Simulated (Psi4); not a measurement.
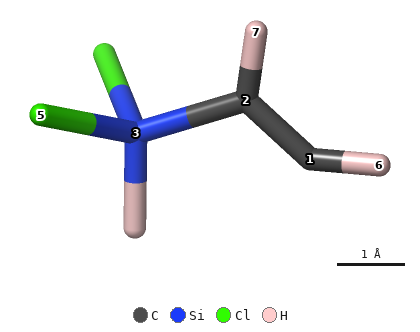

Fig. 1: The input geometry (stick view, seen at a tilt; atoms are numbered from 1 in the order of the input). Bond lengths as drawn: Cl–Si 2.05 Å, C–C 1.30 Å, C–H 1.08 to 1.10 Å, C–Si 1.85 Å and H–Si 1.47 Å.

Energy and gradient calculation, with input and output: C₂H₃Cl₂Si

C₂H₃Cl₂Si, multiplicity 2, computed with PBE0/def2-SVPD, UKS (Psi4 1.11).

The geometry comes from this level: PBE0-D4/def2-TZVP.

**The input (calc.inp)**
```
memory 1600 MB

molecule {
  0 2
  C     -0.467200     1.549800     0.659300
  C     -0.193600     0.279100     0.737900
  Si     0.301600    -0.635800    -0.791100
  Cl    -1.013100    -2.166600    -1.130900
  Cl     2.164100    -1.443500    -0.534600
  H     -0.772500     2.376400     1.285600
  H     -0.249600    -0.262100     1.689000
  H      0.322500     0.245600    -1.971100
  symmetry c1
}

set globals {
  basis def2-SVPD
  reference uks
  scf_type df
  damping_percentage 30
}

gradient('pbe0')
```

Hardware: 1 thread of Intel Xeon (Granite Rapids), 16 GiB of memory available, shared host.

Run as:
```bash
psi4 calc.inp calc.out -n 1
```

**The program's output**
```
Psi4 1.11 release

gradient() will perform analytic gradient computation.

   => Loading Basis Set <=

    Name: DEF2-SVPD
    Role: ORBITAL
    Keyword: BASIS

         ---------------------------------------------------------
                                   SCF
                              UKS Reference
                        1 Threads,   1525 MiB Core
         ---------------------------------------------------------

  ==> Geometry <==

    Molecular point group: c1
    Full point group: C1

    Geometry (in Angstrom), charge = 0, multiplicity = 2:

       Center              X                  Y                   Z               Mass
    ------------   -----------------  -----------------  -----------------  -----------------
         C           -0.787777260617     2.507903348476     1.160311419246    12.000000000000
         C           -0.514177260617     1.237203348476     1.238911419246    12.000000000000
         SI          -0.018977260617     0.322303348476    -0.290088580754    27.976926534650
         CL          -1.333677260617    -1.208496651524    -0.629888580754    34.968852682000
         CL           1.843522739383    -0.485396651524    -0.033588580754    34.968852682000
         H           -1.093077260617     3.334503348476     1.786611419246     1.007825032230
         H           -0.570177260617     0.696003348476     2.190011419246     1.007825032230
         H            0.001922739383     1.203703348476    -1.470088580754     1.007825032230

  Running in c1 symmetry.

  Rotational constants: A =      0.08150  B =      0.07278  C =      0.04127 [cm^-1]
  Rotational constants: A =   2443.17511  B =   2181.81738  C =   1237.17742 [MHz]
  Nuclear repulsion =  320.208070289993145

  Charge       = 0
  Multiplicity = 2
  Electrons    = 63
  Nalpha       = 32
  Nbeta        = 31

  ==> Algorithm <==

  SCF Algorithm Type is DF.
  DIIS enabled.
  MOM disabled.
  Fractional occupation disabled.
  Guess Type is SAD.
  Energy threshold   = 1.00e-08
  Density threshold  = 1.00e-08
  Integral threshold = 1.00e-12

  ==> Primary Basis <==

  Basis Set: DEF2-SVPD
    Blend: DEF2-SVPD
    Number of shells: 60
    Number of basis functions: 142
    Number of Cartesian functions: 152
    Spherical Harmonics?: true
    Max angular momentum: 2

  ==> DFT Potential <==

   => LibXC <=

    Version 7.1.2

   => Composite Functional: PBE0 <=

    PBE0 Hyb-GGA Exchange-Correlation Functional

    Deriv               =              1
    GGA                 =           TRUE
    Meta                =          FALSE

    Exchange Hybrid     =           TRUE
    MP2 Hybrid          =          FALSE

   => Exchange Functionals <=

    0.7500   Perdew, Burke & Ernzerhof

   => Exact (HF) Exchange <=

    0.2500               HF

   => Correlation Functionals <=

    1.0000   Perdew, Burke & Ernzerhof

   => LibXC Density Thresholds  <==

    XC_HYB_GGA_XC_PBEH:  1.00E-15

   => Molecular Quadrature <=

    Radial Scheme          =       TREUTLER
    Pruning Scheme         =           NONE
    Nuclear Scheme         =       TREUTLER

    Blocking Scheme        =         OCTREE
    BS radius alpha        =              1
    Pruning alpha          =              1
    Radial Points          =             75
    Spherical Points       =            302
    Total Points           =         172786
    Total Blocks           =           1369
    Max Points             =            256
    Max Functions          =            135
    Weights Tolerance      =       1.00E-15

   => Loading Basis Set <=

    Name: (DEF2-SVPD AUX)
    Role: JKFIT
    Keyword: DF_BASIS_SCF

  ==> Integral Setup <==

  DFHelper Memory: AOs need 0.093 GiB; user supplied 0.539 GiB.
  SCF_SUBTYPE=INCORE selected. In-core MEM_DF algorithm will be used.
  Using in-core AOs.

  ==> MemDFJK: Density-Fitted J/K Matrices <==

    J tasked:                   Yes
    K tasked:                   Yes
    wK tasked:                   No
    Memory [MiB]:               552
    Algorithm:                 Core
    Schwarz Cutoff:           1E-12
    Mask sparsity (%):       2.3110
    Fitting Condition:        1E-10

   => Auxiliary Basis Set <=

  Basis Set: (DEF2-SVPD AUX)
    Blend: DEF2-UNIVERSAL-JKFIT
    Number of shells: 182
    Number of basis functions: 588
    Number of Cartesian functions: 703
    Spherical Harmonics?: true
    Max angular momentum: 4

  Cached 100.0% of DFT collocation blocks in 0.579 [GiB].

  Minimum eigenvalue in the overlap matrix is 1.2963363105E-04.
  Reciprocal condition number of the overlap matrix is 1.4759278483E-05.
    Using symmetric orthogonalization.

  ==> Pre-Iterations <==

  SCF Guess: Superposition of Atomic Densities via on-the-fly atomic UHF (no occupation information).

   -------------------------
    Irrep   Nso     Nmo
   -------------------------
     A        142     142
   -------------------------
    Total     142     142
   -------------------------

  ==> Iterations <==

                           Total Energy        Delta E     RMS |[F,P]|

   @DF-UKS iter SAD: -1286.67215983181973   -1.28667e+03   0.00000e+00
   @DF-UKS iter   1: -1286.79872576679168   -1.26566e-01   3.89876e-03 DIIS/ADIIS
   @DF-UKS iter   2: -1286.77736547058839    2.13603e-02   4.03301e-03 DIIS/ADIIS/DAMP=30%
   @DF-UKS iter   3: -1286.12476947769778    6.52596e-01   5.75741e-04 DIIS/ADIIS/DAMP=30%
   @DF-UKS iter   4: -1286.76867590961069   -6.43906e-01   7.15367e-04 DIIS/ADIIS/DAMP=30%
   @DF-UKS iter   5: -1286.87160894722456   -1.02933e-01   4.39179e-04 DIIS/ADIIS/DAMP=30%
   @DF-UKS iter   6: -1286.93891149126353   -6.73025e-02   2.55840e-04 DIIS/ADIIS/DAMP=30%
   @DF-UKS iter   7: -1286.91397770299454    2.49338e-02   8.41440e-05 DIIS/DAMP=30%
   @DF-UKS iter   8: -1286.95969894027075   -4.57212e-02   5.50297e-05 DIIS/DAMP=30%
   @DF-UKS iter   9: -1286.97094713663842   -1.12482e-02   3.07816e-05 DIIS/DAMP=30%
   @DF-UKS iter  10: -1286.96879204758807    2.15509e-03   7.17763e-06 DIIS/DAMP=30%
   @DF-UKS iter  11: -1286.97317988402187   -4.38784e-03   3.78974e-06 DIIS/DAMP=30%
   @DF-UKS iter  12: -1286.97453237563286   -1.35249e-03   1.71161e-06 DIIS/DAMP=30%
   @DF-UKS iter  13: -1286.97464578528934   -1.13410e-04   1.62351e-06 DIIS/DAMP=30%
   @DF-UKS iter  14: -1286.97439729171265    2.48494e-04   1.55826e-06 DIIS/DAMP=30%
   @DF-UKS iter  15: -1286.97440025677497   -2.96506e-06   1.22097e-06 DIIS/DAMP=30%
   @DF-UKS iter  16: -1286.97426947064241    1.30786e-04   6.27552e-07 DIIS/DAMP=30%
   @DF-UKS iter  17: -1286.97428673461786   -1.72640e-05   4.58897e-07 DIIS/DAMP=30%
   @DF-UKS iter  18: -1286.97427261316193    1.41215e-05   2.34019e-07 DIIS/DAMP=30%
   @DF-UKS iter  19: -1286.97428118695666   -8.57379e-06   1.29313e-07 DIIS/DAMP=30%
   @DF-UKS iter  20: -1286.97428524504357   -4.05809e-06   6.13973e-08 DIIS/DAMP=30%
   @DF-UKS iter  21: -1286.97429064883954   -5.40380e-06   2.28050e-08 DIIS/DAMP=30%
   @DF-UKS iter  22: -1286.97429550803008   -4.85919e-06   2.13126e-08 DIIS/DAMP=30%
   @DF-UKS iter  23: -1286.97429488598050    6.22050e-07   8.52790e-09 DIIS/DAMP=30%
   @DF-UKS iter  24: -1286.97429585752434   -9.71544e-07   4.37251e-09 DIIS/DAMP=30%
   @DF-UKS iter  25: -1286.97429601456588   -1.57042e-07   3.19064e-09 DIIS/DAMP=30%
   @DF-UKS iter  26: -1286.97429648577918   -4.71213e-07   1.95138e-09 DIIS/DAMP=30%
   @DF-UKS iter  27: -1286.97429651376979   -2.79906e-08   1.85480e-09 DIIS/DAMP=30%
   @DF-UKS iter  28: -1286.97429653759059   -2.38208e-08   1.57700e-09 DIIS/DAMP=30%
   @DF-UKS iter  29: -1286.97429639303209    1.44558e-07   5.76681e-10 DIIS/DAMP=30%
   @DF-UKS iter  30: -1286.97429645676834   -6.37363e-08   4.26301e-10 DIIS/DAMP=30%
   @DF-UKS iter  31: -1286.97429647316403   -1.63957e-08   2.27737e-10 DIIS/DAMP=30%
   @DF-UKS iter  32: -1286.97429650688741   -3.37234e-08   1.82201e-10 DIIS/DAMP=30%
   @DF-UKS iter  33: -1286.97429651010907   -3.22166e-09   1.25815e-10 DIIS/DAMP=30%
  Energy and wave function converged.

  ==> Post-Iterations <==

   Electrons on quadrature grid:
      Nalpha   =   31.9999989647 ; deviation = -1.035e-06
      Nbeta    =   30.9999958626 ; deviation = -4.137e-06
      Ntotal   =   62.9999948273 ; deviation = -5.173e-06

   @Spin Contamination Metric:   1.385644441E-02
   @S^2 Expected:                7.500000000E-01
   @S^2 Observed:                7.638564444E-01
   @S   Expected:                5.000000000E-01
   @S   Observed:                5.000000000E-01

    Orbital Energies [Eh]
    ---------------------

    Alpha Occupied:

       1A   -101.698391     2A   -101.698381     3A    -66.330439
       4A    -10.294781     5A    -10.261935     6A     -9.547293
       7A     -9.547290     8A     -7.286283     9A     -7.286274
      10A     -7.280287    11A     -7.280259    12A     -7.280178
      13A     -7.280172    14A     -5.411725    15A     -3.751219
      16A     -3.749577    17A     -3.746916    18A     -0.878955
      19A     -0.851139    20A     -0.814074    21A     -0.618573
      22A     -0.549016    23A     -0.512240    24A     -0.436295
      25A     -0.434469    26A     -0.421365    27A     -0.364634
      28A     -0.359616    29A     -0.345696    30A     -0.340615
      31A     -0.326720    32A     -0.266524

    Alpha Virtual:

      33A     -0.042676    34A      0.006063    35A      0.028614
      36A      0.032894    37A      0.034359    38A      0.053986
      39A      0.059220    40A      0.071053    41A      0.077190
      42A      0.083929    43A      0.095182    44A      0.098331
      45A      0.105504    46A      0.117443    47A      0.141339
      48A      0.150503    49A      0.157057    50A      0.161909
      51A      0.168472    52A      0.187051    53A      0.195556
      54A      0.209652    55A      0.215767    56A      0.232145
      57A      0.240949    58A      0.261448    59A      0.271624
      60A      0.275186    61A      0.281476    62A      0.282855
      63A      0.304127    64A      0.304256    65A      0.317698
      66A      0.323191    67A      0.330451    68A      0.336180
      69A      0.347814    70A      0.368131    71A      0.368171
      72A      0.375862    73A      0.379051    74A      0.389374
      75A      0.415271    76A      0.418133    77A      0.432310
      78A      0.456235    79A      0.469265    80A      0.469789
      81A      0.482418    82A      0.484064    83A      0.519213
      84A      0.535763    85A      0.546536    86A      0.576028
      87A      0.636634    88A      0.664325    89A      0.664662
      90A      0.696693    91A      0.748492    92A      0.753209
      93A      0.787289    94A      0.811861    95A      0.819209
      96A      0.894630    97A      0.902670    98A      0.932112
      99A      0.935348   100A      0.944459   101A      0.950214
     102A      0.973353   103A      0.984031   104A      0.989425
     105A      0.996832   106A      1.006854   107A      1.011058
     108A      1.013969   109A      1.047580   110A      1.083094
     111A      1.083311   112A      1.098262   113A      1.134494
     114A      1.166793   115A      1.184823   116A      1.208078
     117A      1.237945   118A      1.240516   119A      1.291122
     120A      1.325954   121A      1.366206   122A      1.452041
     123A      1.543766   124A      1.590706   125A      1.595258
     126A      1.640748   127A      1.666871   128A      1.789167
     129A      1.792723   130A      1.802162   131A      1.863144
     132A      1.962594   133A      2.007697   134A      2.103142
     135A      2.172964   136A      2.215125   137A      2.345524
     138A      2.516839   139A      2.554709   140A      2.733861
     141A      2.997949   142A      3.355377

    Beta Occupied:

       1A   -101.698357     2A   -101.698347     3A    -66.330019
       4A    -10.277593     5A    -10.263806     6A     -9.547259
       7A     -9.547256     8A     -7.286156     9A     -7.286147
      10A     -7.280277    11A     -7.280248    12A     -7.280165
      13A     -7.280159    14A     -5.411087    15A     -3.750837
      16A     -3.748991    17A     -3.746142    18A     -0.878413
      19A     -0.850897    20A     -0.795552    21A     -0.598866
      22A     -0.539720    23A     -0.498382    24A     -0.435861
      25A     -0.425677    26A     -0.417463    27A     -0.361559
      28A     -0.359168    29A     -0.344963    30A     -0.337188
      31A     -0.318811

    Beta Virtual:

      32A     -0.089444    33A     -0.028328    34A      0.009925
      35A      0.033538    36A      0.033727    37A      0.036836
      38A      0.058002    39A      0.062361    40A      0.073731
      41A      0.077581    42A      0.085785    43A      0.098126
      44A      0.099449    45A      0.105703    46A      0.121450
      47A      0.143639    48A      0.155637    49A      0.157689
      50A      0.163432    51A      0.169941    52A      0.196802
      53A      0.199302    54A      0.217882    55A      0.225403
      56A      0.236541    57A      0.247803    58A      0.264542
      59A      0.276094    60A      0.279744    61A      0.283032
      62A      0.288703    63A      0.304628    64A      0.308206
      65A      0.320680    66A      0.325302    67A      0.334325
      68A      0.343263    69A      0.355267    70A      0.375104
      71A      0.375136    72A      0.379823    73A      0.380676
      74A      0.394783    75A      0.418793    76A      0.420870
      77A      0.437540    78A      0.464339    79A      0.471827
      80A      0.476524    81A      0.485974    82A      0.488949
      83A      0.529543    84A      0.542547    85A      0.559123
      86A      0.587365    87A      0.637595    88A      0.666362
      89A      0.668145    90A      0.701040    91A      0.751937
      92A      0.755811    93A      0.793588    94A      0.815532
      95A      0.824531    96A      0.904411    97A      0.914380
      98A      0.936137    99A      0.939233   100A      0.948020
     101A      0.959142   102A      0.987489   103A      0.989588
     104A      0.996735   105A      1.004538   106A      1.009977
     107A      1.012203   108A      1.019768   109A      1.050967
     110A      1.083671   111A      1.084359   112A      1.100378
     113A      1.146654   114A      1.167472   115A      1.192544
     116A      1.208653   117A      1.240879   118A      1.241400
     119A      1.301065   120A      1.332521   121A      1.370704
     122A      1.455272   123A      1.546363   124A      1.594914
     125A      1.607616   126A      1.664037   127A      1.697961
     128A      1.792823   129A      1.796986   130A      1.839214
     131A      1.879712   132A      1.972853   133A      2.033242
     134A      2.116518   135A      2.186444   136A      2.218229
     137A      2.370233   138A      2.534918   139A      2.565685
     140A      2.748077   141A      3.016598   142A      3.377664

    Final Occupation by Irrep:
              A
    DOCC [    31 ]
    SOCC [     1 ]
    NA   [    32 ]
    NB   [    31 ]

  @DF-UKS Final Energy: -1286.97429651010907

   => Energetics <=

    Nuclear Repulsion Energy =            320.2080702899931453
    One-Electron Energy =               -2412.7153014001801239
    Two-Electron Energy =                 872.6424758195540790
    DFT Exchange-Correlation Energy =     -67.1095412194761423
    Empirical Dispersion Energy =           0.0000000000000000
    VV10 Nonlocal Energy =                  0.0000000000000000
    Total Energy =                      -1286.9742965101092977

  UHF NO Occupations:
  HONO-2 :   30  A 1.9989020
  HONO-1 :   31  A 1.9947397
  HONO-0 :   32  A 1.0000000
  LUNO+0 :   33  A 0.0052603
  LUNO+1 :   34  A 0.0010980
  LUNO+2 :   35  A 0.0003473
  LUNO+3 :   36  A 0.0001333

Computation Completed

Properties will be evaluated at   0.000000,   0.000000,   0.000000 [a0]

Properties computed using the SCF density matrix

 Multipole Moments:

 ------------------------------------------------------------------------------------
     Multipole            Electronic (a.u.)      Nuclear  (a.u.)        Total (a.u.)
 ------------------------------------------------------------------------------------

 L = 1.  Multiply by 2.5417464519 to convert [e a0] to [Debye]
 Dipole X            :          1.7754846           -2.0245910           -0.2491064
 Dipole Y            :         -5.7709634            6.4645848            0.6936214
 Dipole Z            :         -2.4643738            2.9508440            0.4864702
 Magnitude           :                                                    0.8830730

 ------------------------------------------------------------------------------------

	total time  =         29 seconds =       0.48 minutes

         ------------------------------------------------------------
                                   SCF GRAD
         ------------------------------------------------------------

  ==> Geometry <==

    Molecular point group: c1
    Full point group: C1

    Geometry (in Angstrom), charge = 0, multiplicity = 2:

       Center              X                  Y                   Z               Mass
    ------------   -----------------  -----------------  -----------------  -----------------
         C           -0.787777260617     2.507903348476     1.160311419246    12.000000000000
         C           -0.514177260617     1.237203348476     1.238911419246    12.000000000000
         SI          -0.018977260617     0.322303348476    -0.290088580754    27.976926534650
         CL          -1.333677260617    -1.208496651524    -0.629888580754    34.968852682000
         CL           1.843522739383    -0.485396651524    -0.033588580754    34.968852682000
         H           -1.093077260617     3.334503348476     1.786611419246     1.007825032230
         H           -0.570177260617     0.696003348476     2.190011419246     1.007825032230
         H            0.001922739383     1.203703348476    -1.470088580754     1.007825032230

  Nuclear repulsion =  320.208070289993145

  ==> Basis Set <==

  Basis Set: DEF2-SVPD
    Blend: DEF2-SVPD
    Number of shells: 60
    Number of basis functions: 142
    Number of Cartesian functions: 152
    Spherical Harmonics?: true
    Max angular momentum: 2

  ==> DFJKGrad: Density-Fitted SCF Gradients <==

    Gradient:                    1
    J tasked:                  Yes
    K tasked:                  Yes
    wK tasked:                  No
    Integrals threads:           1
    Memory [MiB]:             1144
    Schwarz Cutoff:          1E-12
    Fitting Condition:       1E-10

   => Auxiliary Basis Set <=

  Basis Set: (DEF2-SVPD AUX)
    Blend: DEF2-UNIVERSAL-JKFIT
    Number of shells: 182
    Number of basis functions: 588
    Number of Cartesian functions: 703
    Spherical Harmonics?: true
    Max angular momentum: 4

  ==> DFT Potential <==

   => LibXC <=

    Version 7.1.2

   => Composite Functional: PBE0 <=

    PBE0 Hyb-GGA Exchange-Correlation Functional

    Deriv               =              1
    GGA                 =           TRUE
    Meta                =          FALSE

    Exchange Hybrid     =           TRUE
    MP2 Hybrid          =          FALSE

   => Exchange Functionals <=

    0.7500   Perdew, Burke & Ernzerhof

   => Exact (HF) Exchange <=

    0.2500               HF

   => Correlation Functionals <=

    1.0000   Perdew, Burke & Ernzerhof

   => LibXC Density Thresholds  <==

    XC_HYB_GGA_XC_PBEH:  1.00E-15

   => Molecular Quadrature <=

    Radial Scheme          =       TREUTLER
    Pruning Scheme         =           NONE
    Nuclear Scheme         =       TREUTLER

    Blocking Scheme        =         OCTREE
    BS radius alpha        =              1
    Pruning alpha          =              1
    Radial Points          =             75
    Spherical Points       =            302
    Total Points           =         172786
    Total Blocks           =           1369
    Max Points             =            256
    Max Functions          =            135
    Weights Tolerance      =       1.00E-15

  -Total Gradient:
     Atom            X                  Y                   Z
    ------   -----------------  -----------------  -----------------
       1        0.001187152304    -0.008110195545     0.003469153541
       2       -0.001985269158     0.007975726992     0.000937346876
       3        0.001785387245    -0.008306385092     0.000625664916
       4        0.005804814631     0.007410036349     0.001829936768
       5       -0.008624198454     0.004140595354    -0.000875901914
       6        0.001648058760    -0.004579804822    -0.003228770509
       7        0.000356232315     0.002438623445    -0.004846237680
       8       -0.000156628818    -0.001064884703     0.002126807154

	total time  =          3 seconds =       0.05 minutes

    Psi4 run time: 0:00:31.45
```

**Key numbers**

| quantity | value |
| --- | --- |
| outcome | converged |
| total energy | −1286.974297 hartree |
| basis functions | 142 |
| largest force | 0.494 eV/Å |
| ⟨S²⟩ | 0.764 |
| dipole moment | 2.24 D |
| wall time | 32 s |
| peak memory | 0.9 GiB |
